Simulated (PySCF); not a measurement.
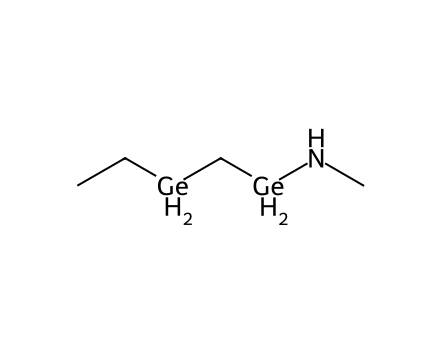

Skeletal drawing of a molecule.

Question: Write the SMILES.

Answer: C[CH2][GeH2][CH2][GeH2][NH]C

Question: What is the molecular formula?

Answer: C4H15Ge2N.

Question: An optimisation with GFN2-xTB gave a structure of which point group?

Answer: C1. Other conformers may differ.

The parts below concern this one geometry. Atoms keep their numbers from picture to picture. The computed structure is the end point of a GFN2-xTB optimisation. No frequency run is at hand to confirm it as a minimum.

## Shape

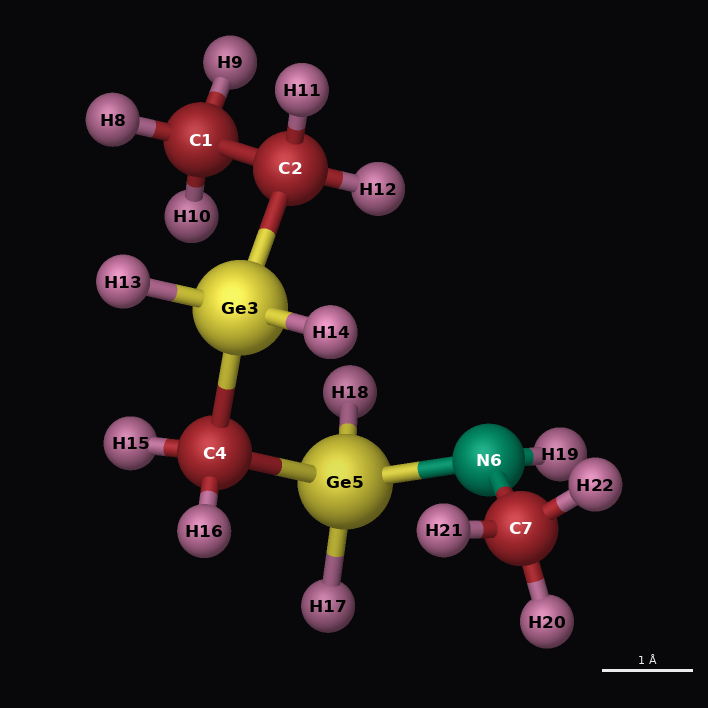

Numbered structure. No frequency run is at hand to confirm it as a minimum.

List the bonds and their lengths. Leave out bonds to hydrogen.

```json
{"bond": "C1–C2", "length (Å)": "1.522"}
{"bond": "C2–Ge3", "length (Å)": "1.977"}
{"bond": "Ge3–C4", "length (Å)": "1.975"}
{"bond": "C4–Ge5", "length (Å)": "1.967"}
{"bond": "Ge5–N6", "length (Å)": "1.820"}
{"bond": "N6–C7", "length (Å)": "1.453"}
```

## NMR shielding

The questions are on isotropic NMR shieldings of the C atoms. No frequency run is at hand to confirm it as a minimum. Properties computed with GIAO PBE0/pcSseg-1 NMR shielding, non-relativistic, gas phase (PySCF 2.14.0).

List the isotropic NMR shieldings of the C atoms.

```csv
atom,σ (ppm)
C1,174.4
C2,178.3
C4,197.0
C7,152.2
```

## Charges

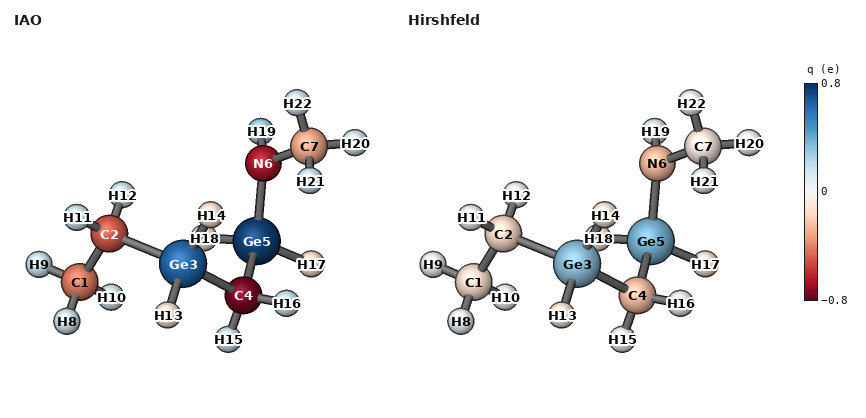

Atomic charges of one calculation by 2 schemes, on one colour scale. No frequency run is at hand to confirm it as a minimum. Computed with PBE0/pcSseg-1 (PySCF 2.14.0).

Question: Which scheme gives the most polar picture (largest mean size of the charges)?

Answer: The IAO charges are the largest in size here.

Question: On which atom do the schemes disagree most?

Answer: On C4 (from −0.76 to −0.24 e).

List the charges (e), one line for each set of equivalent atoms.

```
atom    IAO  Hirshfeld
  C1  −0.41      −0.12
  C2  −0.49      −0.15
 Ge3   0.63       0.33
  C4  −0.76      −0.24
 Ge5   0.75       0.37
  N6  −0.64      −0.25
  C7  −0.30      −0.08
  H8   0.14       0.04
  H9   0.14       0.04
 H10   0.13       0.03
 H11   0.14       0.04
 H12   0.15       0.03
 H13  −0.11      −0.09
 H14  −0.10      −0.08
 H15   0.16       0.04
 H16   0.16       0.04
 H17  −0.13      −0.09
 H18  −0.11      −0.07
 H19   0.25       0.11
 H20   0.12       0.03
 H21   0.14       0.04
 H22   0.14       0.04
```

## Dipole moment

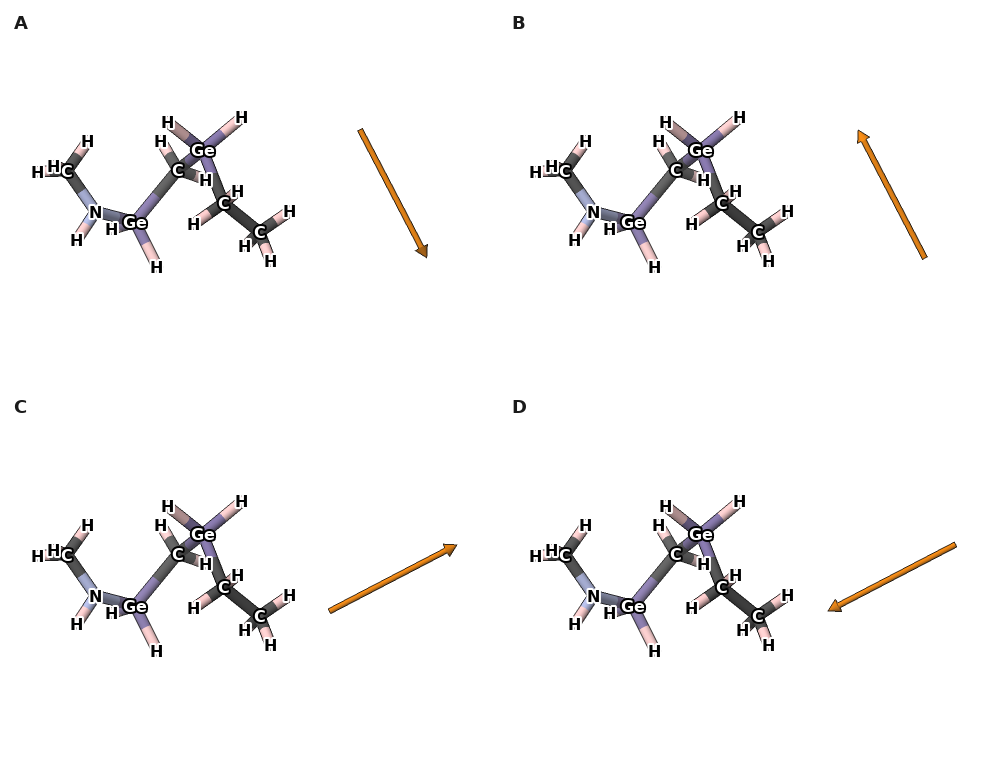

The same molecule four times, each with an arrow. No frequency run is at hand to confirm it as a minimum. Method: PBE0/pcSseg-1, gas phase (PySCF 2.14.0).

Question: Which arrow points along the dipole moment, from the negative to the positive end?

Answer: D. The dipole moment is 0.82 D.

The geometry is semi-empirical. Around Ge such bond lengths and angles can be off by a tenth of an ångström or more and by several degrees, and values that hang on the shape move with them.

The PBE0/pcSseg-1 NMR shielding run behind this (22 atoms in its input) took 65 s of wall time on one thread (processor not recorded).
